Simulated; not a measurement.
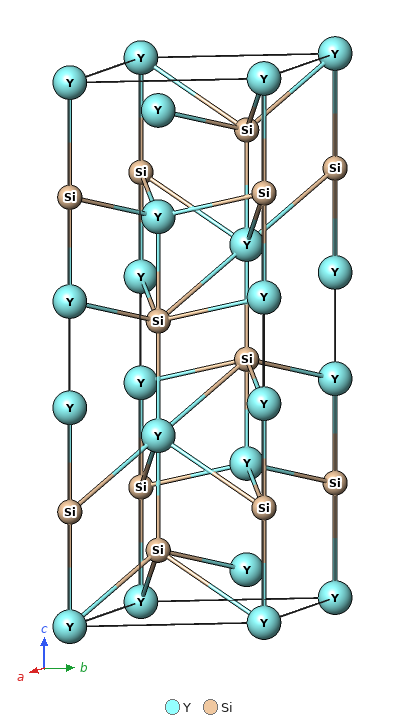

A ball-and-stick picture of a crystal structure, seen slightly off an axis. The conventional unit cell is drawn as a box. Cell: a = 5.26 Å, b = 5.26 Å, c = 14.70 Å, α = 90.00°, β = 90.00°, γ = 120.00°.

The structure comes from a structure type filled with these elements by a generator (whether the compound takes this form wasn't checked). Earlier steps of the study, as a rule a relaxation of our own, may have changed the cell and positions, so they can lie some per cent off the listed ones. It went into a calculation with the program.

**What is this?**

Formula: Y$_{3}$Si$_{2}$. The symmetry is that of R-3m (No. 166), on a rhombohedral (trigonal R) lattice. Content of the cell: 9 Y, 6 Si (Z = 3).

Level of theory and settings: DFT PBE, scalar-relativistic, plane waves, PAW, a 420 eV plane-wave basis, k-points about 0.12 Å⁻¹ apart, Gaussian smearing of 0.1 eV, no spin polarisation.

**What does the calculation say: metal or gapped?**

A metal: bands cross the Fermi level.

**State the Bader charges by element.**

Y +1.04 e; Si -1.56 e.

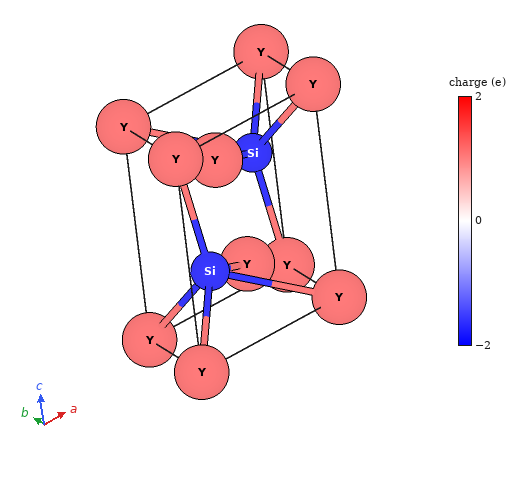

The atoms coloured by those charges. The run's cell of 5 atoms is drawn in a reduced setting, so axes and origin can differ from the first picture.

**Has the structure come to rest?**

Yes. All forces vanish to within 0.01 eV/Å. The pressure is 0.0 GPa, close to zero.

The PBE single point behind this (5 atoms in its input) took 3.8 min of wall time on one thread of Intel Xeon at 2.5 GHz (Skylake/Cascade Lake), with a peak memory of 1.1 GiB. The command was `dft run input.yaml --threads 1 --pin off --max-ram 2560MiB --backend cpu --events-out ev --progress --plain --runs-dir out`. The host was shared, so the time is rough. The program was a development build.
